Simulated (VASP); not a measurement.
**Zr: a series in a change of volume**

How do stress and energy of Zr follow a change of volume?

Main program and level: VASP 6.6.1; r2SCAN; plane waves and PAW (Zr_sv), in the first sound run; inputs show where later runs differ.

### Step 1. The starting structure

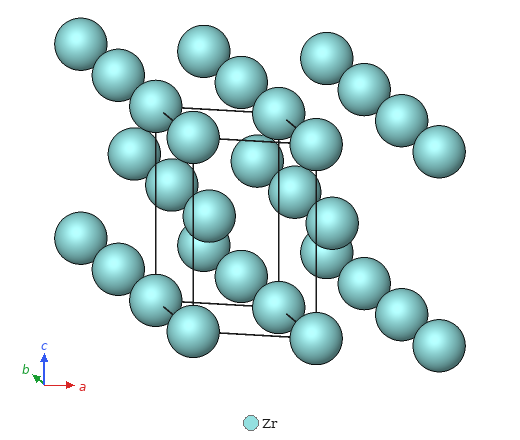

The starting structure, seen slightly off an axis (zirconium light teal). 2×3×1 cells are drawn. Some periodic images of atoms are drawn too.

### Step 2. Relax the crystal, r2SCAN

The series starts from the cell that this level prefers, so that zero strain is near zero stress.

This step took 2 runs in a row; the last is shown.

Level: r2SCAN; plane waves and PAW (Zr_sv).

Contents of INCAR:

```
SYSTEM = Zr
PREC = Accurate
ENCUT = 450
EDIFF = 1E-07
NELM = 120
ISMEAR = 1
SIGMA = 0.15
LREAL = .FALSE.
ALGO = Normal
METAGGA = R2SCAN
LASPH = .TRUE.
NBANDS = 18
LORBIT = 11
LWAVE = .FALSE.
LCHARG = .FALSE.
KPAR = 8
IBRION = 2
NSW = 40
ISIF = 3
EDIFFG = -0.005
POTIM = 0.4
```

Contents of POSCAR:

```
Zr
1.0
    3.2451151982      0.0000000000      0.0000000000
   -1.6225575991      2.8103521998      0.0000000000
    0.0000000000      0.0000000000      5.1516575479
Zr
2
Direct
    0.0000000000      0.0000000000      0.0000000000
    0.3333333333      0.6666666667      0.5000000000
```

Contents of KPOINTS:

```
Automatic mesh
0
Gamma
21 21 12
0 0 0
```

PAW data sets: Zr_sv (PBE family, release 64).

On the command line:

```
> mpirun -np 8 vasp_std
```

Log:

```text
[banner, memory and clock lines left out]
running    8 mpi-ranks, on    1 nodes
[...]
|                                                                             |
|           W    W    AA    RRRRR   N    N  II  N    N   GGGG   !!!           |
|           W    W   A  A   R    R  NN   N  II  NN   N  G    G  !!!           |
|           W    W  A    A  R    R  N N  N  II  N N  N  G       !!!           |
|           W WW W  AAAAAA  RRRRR   N  N N  II  N  N N  G  GGG   !            |
|           WW  WW  A    A  R   R   N   NN  II  N   NN  G    G                |
|           W    W  A    A  R    R  N    N  II  N    N   GGGG   !!!           |
|                                                                             |
|     For optimal performance we recommend to set                             |
|       NCORE = 2 up to number-of-cores-per-socket                            |
|     NCORE specifies how many cores store one orbital (NPAR=cpu/NCORE).      |
|     This setting can greatly improve the performance of VASP for DFT.       |
[...]
|     You enforced a specific xc type in the INCAR file but a different       |
|     [... a line on the potential file left out ...]
|     I HOPE YOU KNOW WHAT YOU ARE DOING!                                     |
|                                                                             |

 LDA part: xc-table for (None), standard interpolation
 POSCAR, INCAR and KPOINTS ok, starting setup
[...]
entering main loop
       N       E                     dE             d eps       ncg     rms          rms(c)
DAV:   1     0.166142012668E+03    0.16614E+03   -0.12785E+04 12096   0.123E+03
DAV:   2    -0.435225929486E+02   -0.20966E+03   -0.20637E+03 14428   0.368E+02
DAV:   3    -0.585895822063E+02   -0.15067E+02   -0.14896E+02 22714   0.690E+01
DAV:   4    -0.589176436828E+02   -0.32806E+00   -0.32764E+00 14136   0.111E+01
[...]
DAV:  15    -0.455038593177E+02   -0.44549E-06   -0.39936E-08  7278   0.182E-03    0.549E-04
DAV:  16    -0.455038591842E+02    0.13350E-06   -0.10016E-08  7010   0.100E-03    0.276E-04
DAV:  17    -0.455038591637E+02    0.20461E-07   -0.23243E-09  6892   0.341E-04
   1 F= -.45503859E+02 E0= -.45504807E+02  d E =-.455039E+02
[...]
reached required accuracy - stopping structural energy minimisation
```

It took 2 min on 8 MPI ranks of Intel Xeon Platinum 8488C (Sapphire Rapids), shared host; peak memory 2.5 GiB.

Lines that name or quote the potential files are left out of all logs, and their timing lines are given in words.

From OUTCAR (step 2):

```text
  Total        0.0016562      0.0016562     -0.0032294      0.0000000     -0.0000000     -0.0000000
  in kB        0.0564804      0.0564804     -0.1101278      0.0000000     -0.0000000     -0.0000000
  external PRESSURE =       0.0009444 kB  Pullay stress =       0.0000000 kB

 POSITION                                       TOTAL-FORCE (eV/Angst)
 -----------------------------------------------------------------------------------
      0.00000      0.00000      0.00000        -0.000000      0.000000      0.000000
     -0.00000      1.87357      2.57583         0.000000      0.000000      0.000000
 -----------------------------------------------------------------------------------
    total drift:                                0.000000     -0.000000     -0.000000

  FREE ENERGIE OF THE ION-ELECTRON SYSTEM (eV)
  ---------------------------------------------------
  free  energy   TOTEN  =       -45.5038591637 eV

  energy  without entropy=      -45.5067032140  energy(sigma->0) =      -45.50480718

 reached required accuracy - stopping structural energy minimisation

[... 3 further parts left out ...]
[key lines of the parts left out:]
E-fermi :   8.9637
```

Numbers from this step:

| Item | Value |
| --- | --- |
| energy(sigma→0) of the program | -45.5048 eV |
| stress, compression positive | xx, yy, zz 0.01, 0.01, -0.01 GPa |
| volume | 46.983 Å³ |
| ionic steps | 1 |

### Step 3. Relax at fixed volume, r2SCAN

One member in full: the volume is scaled by 1.06, and shape and atoms relax at that volume.

Level: r2SCAN; plane waves and PAW (Zr_sv).

Changes to INCAR since step 2:

```diff
@@ -15,7 +15,7 @@
 LCHARG = .FALSE.
-KPAR = 8
+KPAR = 2
 IBRION = 2
 NSW = 40
-ISIF = 3
-EDIFFG = -0.005
+ISIF = 4
+EDIFFG = -0.004
 POTIM = 0.4
```

Contents of POSCAR:

```
Zr
1.0
    3.3087610663      0.0000000000      0.0000000000
   -1.6543805332      2.8654711384      0.0000000000
    0.0000000000      0.0000000000      5.2526960926
Zr
2
Direct
    0.0000000000      0.0000000000      0.0000000000
    0.3333333333      0.6666666667      0.5000000000
```

KPOINTS is that of step 2.

On the command line:

```
> mpirun -np 2 vasp_std
```

Log:

```text
[banner, memory and clock lines left out]
running    2 mpi-ranks, on    1 nodes
[...]
[... a notice as in an earlier step ...]

 LDA part: xc-table for (None), standard interpolation
 POSCAR, INCAR and KPOINTS ok, starting setup
[...]
entering main loop
       N       E                     dE             d eps       ncg     rms          rms(c)
DAV:   1     0.165368228287E+03    0.16537E+03   -0.12695E+04 12096   0.122E+03
DAV:   2    -0.434855844254E+02   -0.20885E+03   -0.20571E+03 14312   0.366E+02
DAV:   3    -0.585266001386E+02   -0.15041E+02   -0.14891E+02 22900   0.681E+01
DAV:   4    -0.588462527167E+02   -0.31965E+00   -0.31927E+00 14136   0.109E+01
[...]
DAV:  15    -0.454580288421E+02   -0.29203E-06   -0.22843E-08  7414   0.124E-03    0.493E-04
DAV:  16    -0.454580287154E+02    0.12670E-06   -0.68035E-09  7112   0.826E-04    0.221E-04
DAV:  17    -0.454580286815E+02    0.33917E-07   -0.16204E-09  6948   0.327E-04
   1 F= -.45458029E+02 E0= -.45458802E+02  d E =-.454580E+02
[...]
DAV:   2    -0.454580984463E+02    0.16153E-03   -0.44964E-04 13290   0.146E-01    0.393E-02
DAV:   3    -0.454580789169E+02    0.19529E-04   -0.10310E-04 15140   0.795E-02    0.599E-03
DAV:   4    -0.454580813244E+02   -0.24075E-05   -0.21482E-06 15486   0.127E-02    0.377E-03
DAV:   5    -0.454580813631E+02   -0.38701E-07   -0.35372E-07 11474   0.498E-03
   2 F= -.45458081E+02 E0= -.45458859E+02  d E =-.526816E-04
 trial-energy change:   -0.000053  1 .order   -0.000052   -0.000073   -0.000031
 step:   1.6548(harm=  1.7643)  dis= 0.00000  next Energy=   -45.458092 (dE=-0.632E-04)
[...]
N       E                     dE             d eps       ncg     rms          rms(c)
DAV:   1    -0.454581705123E+02   -0.89188E-04   -0.58310E-03 12142   0.668E-01    0.527E-02
DAV:   2    -0.454581014132E+02    0.69099E-04   -0.19267E-04 13254   0.959E-02    0.257E-02
DAV:   3    -0.454580932422E+02    0.81710E-05   -0.44035E-05 15114   0.520E-02    0.393E-03
DAV:   4    -0.454580943796E+02   -0.11374E-05   -0.92682E-07 15012   0.833E-03    0.247E-03
DAV:   5    -0.454580943330E+02    0.46615E-07   -0.15353E-07 10248   0.333E-03
   3 F= -.45458094E+02 E0= -.45458876E+02  d E =-.656515E-04
[...]
reached required accuracy - stopping structural energy minimisation
```

Run time: 8.8 min. Hardware: 2 MPI ranks; peak memory 0.61 GiB.

From OUTCAR (step 3):

```text
  Total       -1.5710739     -1.5710739     -1.5770061      0.0000000      0.0000000      0.0000000
  in kB      -50.5432877    -50.5432877    -50.7341313      0.0000000      0.0000000      0.0000000
  external PRESSURE =     -50.6069022 kB  Pullay stress =       0.0000000 kB

 POSITION                                       TOTAL-FORCE (eV/Angst)
 -----------------------------------------------------------------------------------
      0.00000      0.00000      0.00000         0.000000      0.000000      0.000000
     -0.00000      1.91184      2.62215        -0.000000     -0.000000      0.000000
 -----------------------------------------------------------------------------------
    total drift:                                0.000000     -0.000000     -0.000000

  FREE ENERGIE OF THE ION-ELECTRON SYSTEM (eV)
  ---------------------------------------------------
  free  energy   TOTEN  =       -45.4580943330 eV

  energy  without entropy=      -45.4604384840  energy(sigma->0) =      -45.45887572

[... 2 parts as in an earlier step ...]

[... 2 further parts left out ...]
[key lines of the parts left out:]
E-fermi :   8.3301
```

Read from the output:

| Property | Result |
| --- | --- |
| energy(sigma→0) of the program | -45.4589 eV |
| stress, compression positive | xx, yy, zz -5.05, -5.05, -5.07 GPa |
| ionic steps | 3 |

### Step 4. The table

The other members went through these steps as far as the tables show, with the same cutoff and, step by step, the same mesh; 9 runs are not shown. The session took 3.8 core hours (wall time by ranks) on a shared machine.

```tsv
volume over the relaxed volume	volume (Å³/atom)	pressure (GPa)	energy above the unstrained row (meV/atom)
0.940	22.082	6.533	27.874
0.960	22.552	4.169	12.091
0.980	23.021	1.997	2.982
0.990	23.256	0.978	0.757
1	23.491	0.000	0.000
1.010	23.726	-0.936	0.647
1.020	23.961	-1.832	2.641
1.040	24.431	?	?
1.060	24.901	-5.061	22.966
```

### Step 5. Stress from the known rows

A least-squares cubic through the 8 rows shown, with u the logarithm of the volume ratio: pressure = − 85.32 u³ + 155.5 u² − 95.63 u + 6.09e-4 (GPa), r.m.s. residual 4.9e-4 GPa.

At u = 0.03922 this predicts -3.516 GPa.

### Step 6. The withheld row

The calculation gives -3.515 GPa, so the prediction is 0.001 GPa too low.

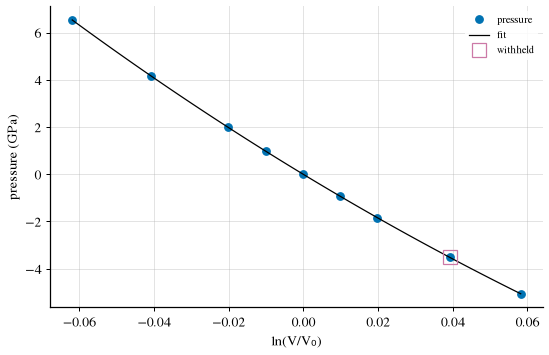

The rows, the fit and the withheld row.

A cubic of the pressure in ln(V/V₀) through all rows has the slope −B at V₀: B = 96 GPa, and its curvature gives B′ = 3.3.

### Step 7. What came out

```
error of the predicted pressure : -0.001 GPa
bulk modulus                    : 96 GPa
```

**Reading.** These are static values: temperature and zero-point motion are left out. In a metal the slopes also depend on mesh and smearing, which were held through the series.

[Lines on the potential files, build, host, timing and source positions are cut from VASP's logs without a mark.]

[Logs are printed without paths, hosts, clocks, repeated set-up lines and the standing remarks that a program may print on its own settings, such as how far it seeks lower states.]

[Hosts, paths, dates, database ids (printed as entryN), source tags and the programs' standing remarks are cut or masked in the printed files.]

[In band tables of VASP the shares of atoms and orbitals are scaled to a sum of 1 inside the atoms' spheres.]
